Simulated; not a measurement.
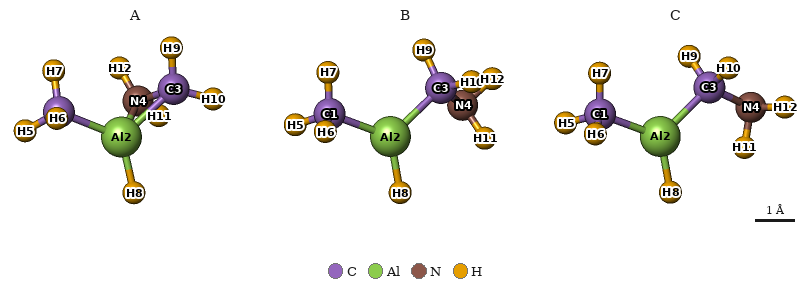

3 geometries from a converged minimum-energy path of C$_{2}$H$_{8}$AlN, shuffled. The picture is a ball-and-stick view, seen at a tilt.

All numbers below come from RKS r2SCAN/STO-3G. Settings: 7 movable images; climbing image; force threshold 0.03 eV/Å; iteration limit 60; starting path by image-dependent pair potential.

Which frame is the top of the path?

Answer. C. In order along the path, whose images run from 0 to 8: C (image 2, +6.9 kJ/mol), B (image 4, −8.1 kJ/mol), A (image 8, −78.8 kJ/mol). Forming: Al2–N4 (3.01 → 2.96 at the top → 1.93 Å).

Limits of the set-up: STO-3G is a minimal basis, so the numbers are rough.

Cost: 4.9 min on 1 thread of Intel(R) Xeon(R) Processor @ 2.70GHz, with other jobs on the host, peak memory 0.13 GiB.
